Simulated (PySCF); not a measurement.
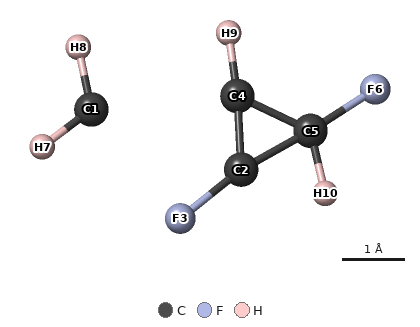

*The input geometry (ball-and-stick view, seen at a tilt; atoms are numbered from 1 in the order of the input). Sticks are drawn by distance; a stretched bond gets none, so the picture shows separate pieces.*

## Run report: C4H4F2, NMR shielding calculation

System: C4H4F2.
Method: GIAO KT3/pcSseg-1 NMR shielding, non-relativistic, gas phase (PySCF 2.14.0).

The run did not end well. The geometry comes from this level: GFN2-xTB, altered.

## Input
```
{"job": {"kind": "nmr", "xc": "KT3", "basis": "pcSseg-1", "pop": true, "scf": {"guess": "1e", "max_cycle": 50}}, "charge": 0, "multiplicity": 1}
C     -1.729960     0.065274    -0.733561
C      0.871316     0.414666    -0.333139
F      0.279549     0.975826    -1.422536
C      0.348843    -0.284516     0.567106
C      1.651903    -0.060854     0.695710
F      2.347477    -0.557019     1.722529
H     -2.222210     0.497419    -1.585180
H     -2.319733    -0.511785    -0.048018
H     -0.182480    -0.877337     1.295155
H      2.264816     0.517678     0.019618
```

The first line tells a small driver script what to run in PySCF; the rest is the geometry in Å.

Command:
```bash
OMP_NUM_THREADS=1 python <driver script> task.json out
```

## What the program printed
```
final grid: 89528 points
cycle   1  E = -170.8935691135  dE =  1.145e+02  |g| = 1.711e+01  |ddm| = 7.095e+01
cycle   2  E = -262.3403878788  dE = -9.145e+01  |g| = 1.543e+01  |ddm| = 7.083e+01
cycle   3  E = -342.0788492515  dE = -7.974e+01  |g| = 5.742e+00  |ddm| = 1.713e+01
cycle   4  E = -305.8761180534  dE =  3.620e+01  |g| = 9.426e+00  |ddm| = 3.427e+01
cycle   5  E = -350.5617338438  dE = -4.469e+01  |g| = 4.756e+00  |ddm| = 2.892e+01
cycle   6  E = -352.5468173287  dE = -1.985e+00  |g| = 4.942e+00  |ddm| = 9.451e+00
cycle   7  E = -356.8848974501  dE = -4.338e+00  |g| = 2.338e+00  |ddm| = 5.910e+00
cycle   8  E = -355.6339838163  dE =  1.251e+00  |g| = 2.849e+00  |ddm| = 5.576e+00
cycle   9  E = -358.1304520399  dE = -2.496e+00  |g| = 1.120e+00  |ddm| = 5.357e+00
cycle  10  E = -356.8935532682  dE =  1.237e+00  |g| = 1.822e+00  |ddm| = 4.927e+00
cycle  11  E = -358.6755368032  dE = -1.782e+00  |g| = 4.701e-01  |ddm| = 2.892e+00
cycle  12  E = -358.7071810123  dE = -3.164e-02  |g| = 3.195e-01  |ddm| = 2.355e+00
cycle  13  E = -358.7122660912  dE = -5.085e-03  |g| = 2.538e-01  |ddm| = 2.678e+00
cycle  14  E = -358.1999764747  dE =  5.123e-01  |g| = 1.003e+00  |ddm| = 4.387e+00
cycle  15  E = -358.7109667500  dE = -5.110e-01  |g| = 2.334e-01  |ddm| = 4.430e+00
cycle  16  E = -358.2159803608  dE =  4.950e-01  |g| = 9.986e-01  |ddm| = 4.437e+00
cycle  17  E = -358.2290662729  dE = -1.309e-02  |g| = 9.952e-01  |ddm| = 1.518e-01
cycle  18  E = -358.3020362753  dE = -7.297e-02  |g| = 9.525e-01  |ddm| = 4.448e-01
cycle  19  E = -358.1773113028  dE =  1.247e-01  |g| = 1.039e+00  |ddm| = 7.262e-01
cycle  20  E = -358.1701152099  dE =  7.196e-03  |g| = 1.029e+00  |ddm| = 7.847e-02
cycle  21  E = -358.1453677814  dE =  2.475e-02  |g| = 1.061e+00  |ddm| = 2.057e-01
cycle  22  E = -358.1153210147  dE =  3.005e-02  |g| = 1.076e+00  |ddm| = 1.358e-01
cycle  23  E = -358.1232685182  dE = -7.948e-03  |g| = 1.076e+00  |ddm| = 6.994e-02
cycle  24  E = -352.8600202953  dE =  5.263e+00  |g| = 2.823e+00  |ddm| = 5.470e+00
cycle  25  E = -358.6030549288  dE = -5.743e+00  |g| = 6.672e-01  |ddm| = 3.708e+00
cycle  26  E = -357.9508161082  dE =  6.522e-01  |g| = 1.265e+00  |ddm| = 2.706e+00
cycle  27  E = -358.7024934923  dE = -7.517e-01  |g| = 3.057e-01  |ddm| = 2.385e+00
cycle  28  E = -358.3048342325  dE =  3.977e-01  |g| = 9.494e-01  |ddm| = 4.290e+00
cycle  29  E = -358.1992002923  dE =  1.056e-01  |g| = 1.008e+00  |ddm| = 6.407e-01
cycle  30  E = -358.2395603448  dE = -4.036e-02  |g| = 9.840e-01  |ddm| = 3.000e-01
cycle  31  E = -358.7108022110  dE = -4.712e-01  |g| = 2.582e-01  |ddm| = 4.366e+00
cycle  32  E = -358.0875012017  dE =  6.233e-01  |g| = 1.080e+00  |ddm| = 4.385e+00
cycle  33  E = -358.0967492337  dE = -9.248e-03  |g| = 1.075e+00  |ddm| = 6.462e-02
cycle  34  E = -358.1354885759  dE = -3.874e-02  |g| = 1.059e+00  |ddm| = 1.186e-01
cycle  35  E = -358.1093210572  dE =  2.617e-02  |g| = 1.072e+00  |ddm| = 7.549e-02
cycle  36  E = -358.0898728983  dE =  1.945e-02  |g| = 1.082e+00  |ddm| = 1.179e-01
cycle  37  E = -358.1124317046  dE = -2.256e-02  |g| = 1.092e+00  |ddm| = 1.379e-01
cycle  38  E = -358.0965989568  dE =  1.583e-02  |g| = 1.098e+00  |ddm| = 7.070e-02
cycle  39  E = -358.0794871111  dE =  1.711e-02  |g| = 1.105e+00  |ddm| = 5.066e-02
cycle  40  E = -352.7244794453  dE =  5.355e+00  |g| = 2.838e+00  |ddm| = 5.358e+00
cycle  41  E = -358.5063767109  dE = -5.782e+00  |g| = 8.925e-01  |ddm| = 3.660e+00
cycle  42  E = -358.0992429928  dE =  4.071e-01  |g| = 1.241e+00  |ddm| = 2.825e+00
cycle  43  E = -358.6894767324  dE = -5.902e-01  |g| = 3.589e-01  |ddm| = 2.151e+00
cycle  44  E = -358.6986565601  dE = -9.180e-03  |g| = 3.294e-01  |ddm| = 8.937e-01
cycle  45  E = -358.2154205386  dE =  4.832e-01  |g| = 1.006e+00  |ddm| = 4.408e+00
cycle  46  E = -358.2154156468  dE =  4.892e-06  |g| = 1.004e+00  |ddm| = 8.203e-02
cycle  47  E = -358.1989774038  dE =  1.644e-02  |g| = 1.012e+00  |ddm| = 9.377e-02
cycle  48  E = -358.1978866390  dE =  1.091e-03  |g| = 1.024e+00  |ddm| = 5.617e-02
cycle  49  E = -358.1170016879  dE =  8.088e-02  |g| = 1.085e+00  |ddm| = 1.775e-01
cycle  50  E = -358.1329996144  dE = -1.600e-02  |g| = 1.071e+00  |ddm| = 4.435e-02
SCF not converged, last energy = -358.1329996144
```

## Outcome

```json
{"quantity": "outcome", "value": "not converged"}
{"quantity": "total energy", "value": "−358.133000 hartree"}
{"quantity": "HOMO", "value": "−3.65 eV"}
{"quantity": "LUMO", "value": "−3.30 eV"}
{"quantity": "dipole moment", "value": "25.45 D"}
{"quantity": "hardware", "value": "1 CPU thread, shared host"}
{"quantity": "wall time", "value": "28 s"}
{"quantity": "peak memory", "value": "0.47 GiB"}
```

Some settings of this run were drawn to be unusual or wrong. The run did not converge. At least one of its steps failed, so the values that rest on that step are not results.

Hardware used: one thread of Arm Neoverse V1. The machine was shared with other jobs.
